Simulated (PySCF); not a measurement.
# Spin–spin coupling calculation, with input and output: C$_{4}$H$_{8}$O$_{3}$

System: C$_{4}$H$_{8}$O$_{3}$, SMILES COCC(=O)OC.
Method: B3LYP/pcseg-1 H:pcJ-1 indirect spin-spin coupling, non-relativistic, gas phase (PySCF 2.14.0).

The geometry comes from this level: GFN2-xTB, MD frame at 7476 fs, 220 K.

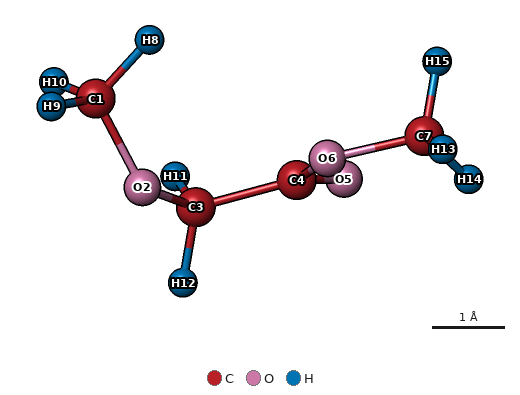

*The structure as given in the input (ball-and-stick view, seen at a tilt; atoms are numbered from 1 in the order of the input).*

Input
```
{"job": {"kind": "j", "xc": "B3LYP", "basis": {"default": "pcseg-1", "H": "pcJ-1"}, "nuclei": ["H"]}, "charge": 0, "multiplicity": 1}
C      3.796860    -0.805208     1.522562
O      3.093534    -1.975267     1.143061
C      2.297593    -2.652266     2.052291
C      0.900626    -2.189584     2.068902
O      0.203711    -2.569741     3.024706
O      0.519750    -1.409571     1.092015
C     -0.825593    -1.021479     1.107098
H      3.079084     0.090765     1.597356
H      4.444890    -0.564473     0.650131
H      4.361327    -0.989180     2.464290
H      2.570624    -2.677117     3.153558
H      2.437642    -3.691879     1.765260
H     -1.056311    -0.761383     0.082021
H     -1.491546    -1.828496     1.488171
H     -0.976229    -0.141467     1.721949
```

The first line tells a small driver script what to run in PySCF; the rest is the geometry in Å.

Hardware: 1 CPU thread, shared host.

Command:
```bash
OMP_NUM_THREADS=1 python <driver script> task.json out
```

What the program printed
```
coarse grid: 12568 points
cycle   1  E = -382.5571203642  dE =  1.024e+00  |g| = 9.822e-01  |ddm| = 3.432e+00
cycle   2  E = -382.0120784269  dE =  5.450e-01  |g| = 1.939e+00  |ddm| = 2.354e+00
cycle   3  E = -382.7190551529  dE = -7.070e-01  |g| = 3.421e-01  |ddm| = 1.701e+00
cycle   4  E = -382.7400102169  dE = -2.096e-02  |g| = 1.155e-01  |ddm| = 3.601e-01
cycle   5  E = -382.7423222726  dE = -2.312e-03  |g| = 2.175e-02  |ddm| = 8.560e-02
cycle   6  E = -382.7424310626  dE = -1.088e-04  |g| = 5.691e-03  |ddm| = 2.355e-02
cycle   7  E = -382.7424377637  dE = -6.701e-06  |g| = 1.130e-03  |ddm| = 4.894e-03
final grid: 121432 points
cycle   8  E = -382.8268770346  dE = -2.979e-05  |g| = 6.630e-03  |ddm| = 2.127e-02
cycle   9  E = -382.8268651877  dE =  1.185e-05  |g| = 1.028e-02  |ddm| = 1.185e-02
cycle  10  E = -382.8268857524  dE = -2.056e-05  |g| = 1.978e-03  |ddm| = 7.851e-03
cycle  11  E = -382.8268864848  dE = -7.324e-07  |g| = 3.694e-04  |ddm| = 1.536e-03
cycle  12  E = -382.8268865051  dE = -2.029e-08  |g| = 1.680e-04  |ddm| = 4.504e-04
cycle  13  E = -382.8268865108  dE = -5.766e-09  |g| = 1.877e-05  |ddm| = 1.663e-04
cycle  14  E = -382.8268865109  dE = -7.117e-11  |g| = 6.706e-06  |ddm| = 2.281e-05
```

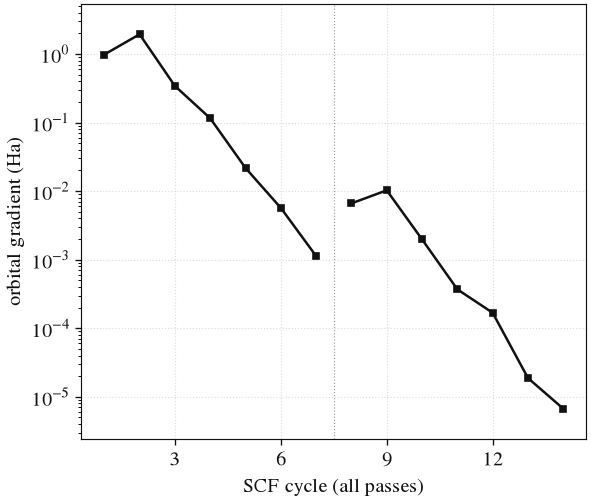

*Convergence of the self-consistent field: orbital gradient against the SCF cycle. The dotted line marks the change from a coarse to the final integration grid.*

The first 7 cycles use a coarse grid, the final grid takes over at cycle 8, and the field converges after 14 cycles in all.

```
converged SCF energy = -382.8268865109

Indirect spin-spin couplings (Hz)
  i      j    bonds     total        FC       PSO       DSO        SD
  7 H    8 H    2    -16.172   -15.846     1.472    -1.798         -
  7 H    9 H    2     -3.324    -2.711     1.786    -2.399         -
  7 H   11 H    4     -1.580    -0.892     1.405    -2.093         -
  7 H   13 H    7     -0.269    -0.012     0.526    -0.784         -
  8 H    9 H    2     -8.488    -7.712     1.993    -2.768         -
  8 H   10 H    4     -1.156    -0.583     1.143    -1.716         -
  8 H   11 H    4     -1.077    -0.523     1.198    -1.753         -
  8 H   12 H    7     -0.166     0.001     0.333    -0.500         -
  8 H   13 H    7     -0.333    -0.005     0.686    -1.014         -
  8 H   14 H    7     -0.206     0.000     0.414    -0.620         -
  9 H   10 H    4      0.974     0.499    -0.899     1.374         -
  9 H   11 H    4     -0.762    -0.377     0.777    -1.162         -
  9 H   12 H    7     -0.298     0.007     0.642    -0.948         -
  9 H   13 H    7     -0.322    -0.004     0.660    -0.979         -
  9 H   14 H    7     -0.175     0.011     0.359    -0.544         -
 10 H   11 H    2    -27.349   -27.394     1.106    -1.061         -
 10 H   12 H    5     -0.645    -0.134     1.033    -1.545         -
 10 H   14 H    5      0.552     0.881     0.594    -0.922         -
 11 H   14 H    5      0.328     0.831     1.019    -1.522         -
 12 H   13 H    2    -10.548    -9.905     1.982    -2.625         -
 12 H   14 H    2    -13.792   -13.253     2.025    -2.565         -
 13 H   14 H    2    -13.688   -13.268     1.788    -2.209         -
```

Results in brief

- outcome: converged
- total energy: −382.826887 hartree
- HOMO: −7.06 eV
- LUMO: −0.25 eV
- dipole moment: 1.84 D
- wall time: 17 s
- peak memory: 0.85 GiB

Hardware: one thread of Intel Xeon Platinum 8581C. The machine was shared with other jobs.
